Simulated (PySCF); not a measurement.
## Run report: CH9NSSi2, geometry relaxation

CH9NSSi2, SMILES CS[SiH2][SiH2]N, computed with PBE0-D3(BJ)/def2-SVP geometry optimisation, gas phase (PySCF 2.14.0).

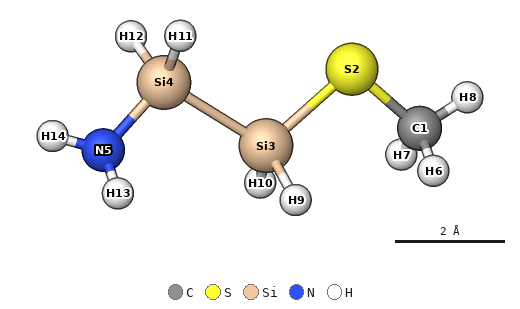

**Figure 1.** The input geometry (ball-and-stick view, seen at a tilt; atoms are numbered from 1 in the order of the input).

## Input file
```
{"job": {"xc": "PBE0", "basis": "def2-SVP", "d3": "d3bj", "grid": 1, "shake": 0.01, "kind": "geom"}, "charge": 0, "multiplicity": 1}
C     -3.117600    -0.135920    -0.065540
S     -1.698710    -0.900280     0.696410
Si    -0.142440     0.245140    -0.237800
Si     1.917290    -0.609680     0.478850
N      3.022610     0.441620    -0.268560
H     -3.170890     0.945600     0.197880
H     -3.073090    -0.224570    -1.148090
H     -4.001530    -0.612840     0.307700
H     -0.429120     1.648610     0.145040
H     -0.430320     0.173440    -1.653340
H      1.992070    -0.717960     1.957990
H      2.235330    -1.925830    -0.056850
H      2.904870     1.453800    -0.143710
H      3.984380     0.203800    -0.217730
```

The first line tells a small driver script what to run in PySCF; the rest is the geometry in Å.

Hardware: 1 CPU thread, shared host.

Command:
```bash
OMP_NUM_THREADS=1 python <driver script> task.json out
```

## What the program printed
```
step   0  E = -1074.61284837  max force = 0.031526
step   1  E = -1074.62063185  max force = 0.004389
step   2  E = -1074.62113891  max force = 0.001555
step   3  E = -1074.62129566  max force = 0.001279
step   4  E = -1074.62134235  max force = 0.001021
step   5  E = -1074.62137901  max force = 0.000674
step   6  E = -1074.62139573  max force = 0.000267
step   7  E = -1074.62140530  max force = 0.000447
optimisation converged
```

## Trajectory as extended XYZ (Å, eV, eV/Å), 8 frames, from step=0 to step=7
```
14
Properties=species:S:1:pos:R:3:forces:R:3 step=0 energy=-29241.70504
C    -3.1176   -0.1359   -0.0655    0.3400   1.3872  -0.0902
S    -1.6987   -0.9003    0.6964    0.5242  -0.6205   0.5450
Si   -0.1424    0.2451   -0.2378   -0.5377  -0.4424   1.0242
Si    1.9173   -0.6097    0.4788   -0.6419   0.1216   0.1751
N     3.0226    0.4416   -0.2686   -0.2289   1.6211  -0.3357
H    -3.1709    0.9456    0.1979   -0.0399  -0.3986  -0.1196
H    -3.0731   -0.2246   -1.1481   -0.1080  -0.0791  -0.4606
H    -4.0015   -0.6128    0.3077   -0.8077  -0.5057   0.2972
H    -0.4291    1.6486    0.1450    0.3046   0.4326   0.0812
H    -0.4303    0.1734   -1.6533    0.1546  -0.0511  -1.0955
H     1.9921   -0.7180    1.9580   -0.1630   0.0028   0.3405
H     2.2353   -1.9258   -0.0568   -0.0804  -0.7661  -0.2373
H     2.9049    1.4538   -0.1437    0.1114  -0.5148  -0.0753
H     3.9844    0.2038   -0.2177    1.1727  -0.1870  -0.0489
14
Properties=species:S:1:pos:R:3:forces:R:3 step=1 energy=-29241.91684
C    -3.1859   -0.1764   -0.0075   -0.1109  -0.1046   0.0106
S    -1.7317   -0.9697    0.7574    0.0319   0.0603  -0.0420
Si   -0.2034    0.1819   -0.2168    0.1921   0.1302  -0.1338
Si    1.9470   -0.5396    0.3933   -0.1794  -0.2257   0.1030
N     3.0918    0.5663   -0.3112    0.1353  -0.0840   0.0639
H    -3.2397    0.8885    0.2523    0.0013   0.0672   0.0264
H    -3.1713   -0.2873   -1.1015    0.0078  -0.0136   0.0088
H    -4.0837   -0.6800    0.3856    0.1174   0.0200  -0.0150
H    -0.3149    1.6376    0.1451   -0.0884  -0.0266  -0.0159
H    -0.3658    0.1008   -1.7097   -0.0364  -0.0004   0.0859
H     1.9757   -0.6683    1.8927    0.0386   0.0008  -0.0114
H     2.1854   -1.9089   -0.1618    0.0754   0.0632  -0.0137
H     3.0049    1.5364   -0.0302   -0.0158   0.1218  -0.0365
H     4.0774    0.3062   -0.2937   -0.1690  -0.0085  -0.0304
14
Properties=species:S:1:pos:R:3:forces:R:3 step=2 energy=-29241.93064
C    -3.1828   -0.1799   -0.0064   -0.0221  -0.0144   0.0182
S    -1.7095   -0.9510    0.7408    0.0089   0.0053   0.0019
Si   -0.1903    0.2064   -0.2355    0.0585   0.0660  -0.0431
Si    1.9363   -0.5484    0.4032   -0.0653  -0.0800   0.0529
N     3.0861    0.5556   -0.2956    0.0156   0.0584   0.0760
H    -3.2520    0.8856    0.2563    0.0024  -0.0084  -0.0036
H    -3.1807   -0.2936   -1.1000    0.0024   0.0009   0.0022
H    -4.0595   -0.7020    0.4014    0.0107   0.0003   0.0006
H    -0.3287    1.6579    0.1288   -0.0159  -0.0047  -0.0193
H    -0.3613    0.1211   -1.7228    0.0006   0.0020   0.0097
H     1.9637   -0.6791    1.9018   -0.0003  -0.0099  -0.0068
H     2.1967   -1.9083   -0.1589    0.0210   0.0141  -0.0129
H     3.0015    1.5344   -0.0355    0.0044  -0.0217  -0.0505
H     4.0664    0.2886   -0.2836   -0.0208  -0.0078  -0.0253
14
Properties=species:S:1:pos:R:3:forces:R:3 step=3 energy=-29241.93490
C    -3.1840   -0.1879   -0.0021    0.0123   0.0004   0.0086
S    -1.6901   -0.9353    0.7258    0.0099  -0.0043   0.0074
Si   -0.1790    0.2295   -0.2562   -0.0328   0.0094   0.0044
Si    1.9262   -0.5518    0.4114    0.0227   0.0214  -0.0066
N     3.0869    0.5499   -0.2747   -0.0153   0.0063   0.0658
H    -3.2662    0.8765    0.2612   -0.0007  -0.0055  -0.0047
H    -3.1949   -0.3028   -1.0953   -0.0025   0.0017  -0.0021
H    -4.0445   -0.7245    0.4194   -0.0167  -0.0046   0.0020
H    -0.3288    1.6800    0.1039    0.0133   0.0060  -0.0123
H    -0.3448    0.1405   -1.7426    0.0096  -0.0037  -0.0132
H     1.9377   -0.6911    1.9087   -0.0107  -0.0100  -0.0012
H     2.1968   -1.9058   -0.1585   -0.0059  -0.0041  -0.0078
H     3.0062    1.5337   -0.0367   -0.0006  -0.0118  -0.0225
H     4.0644    0.2763   -0.2701    0.0174  -0.0012  -0.0179
14
Properties=species:S:1:pos:R:3:forces:R:3 step=4 energy=-29241.93617
C    -3.1859   -0.1936    0.0012    0.0110   0.0047   0.0024
S    -1.6803   -0.9272    0.7185    0.0093   0.0008   0.0031
Si   -0.1751    0.2407   -0.2702   -0.0400  -0.0089   0.0134
Si    1.9214   -0.5505    0.4138    0.0359   0.0434  -0.0270
N     3.0920    0.5491   -0.2575   -0.0083  -0.0149   0.0525
H    -3.2746    0.8706    0.2626   -0.0008  -0.0042  -0.0031
H    -3.2051   -0.3109   -1.0917   -0.0019   0.0002  -0.0019
H    -4.0387   -0.7362    0.4309   -0.0103  -0.0024   0.0004
H    -0.3254    1.6925    0.0835    0.0123   0.0049  -0.0074
H    -0.3340    0.1466   -1.7572    0.0050  -0.0072  -0.0078
H     1.9172   -0.6988    1.9100   -0.0091  -0.0075   0.0014
H     2.1928   -1.9023   -0.1616   -0.0083  -0.0043  -0.0048
H     3.0131    1.5353   -0.0306   -0.0036  -0.0077  -0.0100
H     4.0684    0.2720   -0.2575    0.0088   0.0031  -0.0112
14
Properties=species:S:1:pos:R:3:forces:R:3 step=5 energy=-29241.93717
C    -3.1874   -0.1997    0.0040    0.0025   0.0042  -0.0048
S    -1.6709   -0.9183    0.7129    0.0041   0.0040   0.0017
Si   -0.1730    0.2496   -0.2866   -0.0165  -0.0133   0.0129
Si    1.9170   -0.5470    0.4139    0.0223   0.0346  -0.0288
N     3.1003    0.5511   -0.2334    0.0042  -0.0213   0.0265
H    -3.2817    0.8652    0.2600   -0.0001  -0.0001  -0.0006
H    -3.2152   -0.3230   -1.0880    0.0001  -0.0012  -0.0009
H    -4.0334   -0.7457    0.4435   -0.0001   0.0003  -0.0011
H    -0.3219    1.7042    0.0562    0.0038   0.0020  -0.0035
H    -0.3249    0.1455   -1.7741   -0.0037  -0.0089   0.0008
H     1.8916   -0.7085    1.9084   -0.0047  -0.0044   0.0026
H     2.1875   -1.8960   -0.1690   -0.0034  -0.0004  -0.0024
H     3.0220    1.5388   -0.0159   -0.0054   0.0010   0.0004
H     4.0759    0.2711   -0.2379   -0.0032   0.0035  -0.0029
14
Properties=species:S:1:pos:R:3:forces:R:3 step=6 energy=-29241.93762
C    -3.1871   -0.2025    0.0040   -0.0029   0.0022  -0.0073
S    -1.6666   -0.9123    0.7131   -0.0021   0.0024   0.0042
Si   -0.1732    0.2516   -0.2966    0.0080  -0.0060   0.0069
Si    1.9151   -0.5440    0.4122    0.0020   0.0105  -0.0138
N     3.1062    0.5552   -0.2143    0.0083  -0.0089   0.0039
H    -3.2831    0.8640    0.2526    0.0004   0.0015   0.0003
H    -3.2185   -0.3336   -1.0870    0.0014  -0.0013  -0.0002
H    -4.0306   -0.7471    0.4501    0.0042   0.0015  -0.0015
H    -0.3213    1.7086    0.0360   -0.0019   0.0005  -0.0026
H    -0.3236    0.1366   -1.7836   -0.0084  -0.0075   0.0040
H     1.8746   -0.7170    1.9053   -0.0015  -0.0031   0.0017
H     2.1862   -1.8902   -0.1775    0.0027   0.0030  -0.0019
H     3.0262    1.5431    0.0004   -0.0038   0.0039   0.0038
H     4.0816    0.2750   -0.2207   -0.0064   0.0012   0.0024
14
Properties=species:S:1:pos:R:3:forces:R:3 step=7 energy=-29241.93788
C    -3.1854   -0.2031    0.0016   -0.0046  -0.0003  -0.0063
S    -1.6653   -0.9064    0.7180   -0.0070   0.0001   0.0066
Si   -0.1742    0.2492   -0.3031    0.0230   0.0038  -0.0004
Si    1.9145   -0.5423    0.4101   -0.0140  -0.0141   0.0065
N     3.1099    0.5616   -0.1958    0.0057   0.0080  -0.0149
H    -3.2808    0.8659    0.2392    0.0005   0.0019   0.0002
H    -3.2167   -0.3454   -1.0881    0.0017  -0.0008   0.0000
H    -4.0293   -0.7426    0.4530    0.0042   0.0015  -0.0012
H    -0.3222    1.7089    0.0175   -0.0033   0.0000  -0.0030
H    -0.3274    0.1212   -1.7888   -0.0089  -0.0048   0.0040
H     1.8617   -0.7278    1.9015    0.0005  -0.0028   0.0000
H     2.1896   -1.8843   -0.1877    0.0071   0.0051  -0.0021
H     3.0257    1.5489    0.0196   -0.0004   0.0036   0.0046
H     4.0856    0.2834   -0.2029   -0.0043  -0.0012   0.0061
```

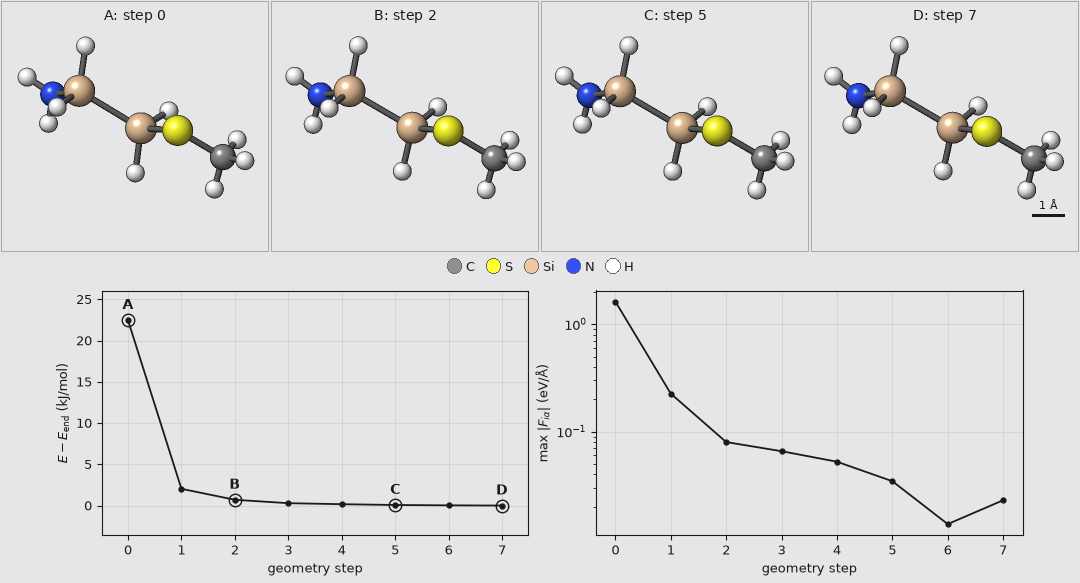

**Figure 2.** Frames of the relaxation (ball-and-stick view, seen at a tilt) above the curves, on which the letters mark them (steps are counted from 0).

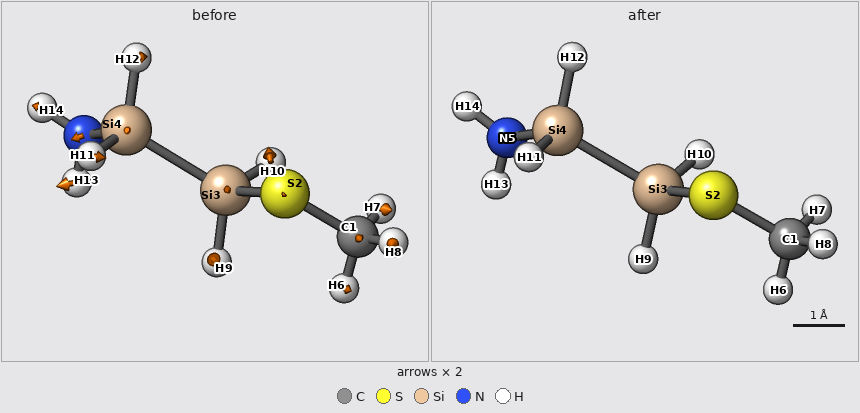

**Figure 3.** Before (left) and after (right) the relaxation, at one scale (ball-and-stick view, seen at a tilt). The orange arrows give the displacements, magnified 2 times. The largest move after the best rigid fit is that of H13, 0.22 Å. Largest moves by element: H 0.22 Å, N 0.14 Å, C 0.09 Å, Si 0.07 Å, S 0.04 Å. Distances before and after: Si3–H10 1.446 → 1.499 Å, C1–S2 1.783 → 1.822 Å, Si4–H12 1.456 → 1.495 Å, Si4–N5 1.699 → 1.736 Å. Among the angles that change: S2–Si3–H9 104.6° → 110.7°, Si4–Si3–H10 117.2° → 111.3°, Si4–Si3–H9 115.9° → 110.5°. The energy falls by 22.5 kJ/mol in 7 geometry steps. The largest force component goes from 1.6 to 0.023 eV/Å. (Atoms are counted from 1 in the order of the input.)

## Results in brief

| quantity | value |
| --- | --- |
| outcome | converged |
| total energy | −1074.621405 hartree |
| dipole moment | 1.72 D |
| point group | C1 |
| wall time | 54 s |
| peak memory | 0.51 GiB |

Hardware used: one thread of Arm Neoverse V1. The machine was shared with other jobs.
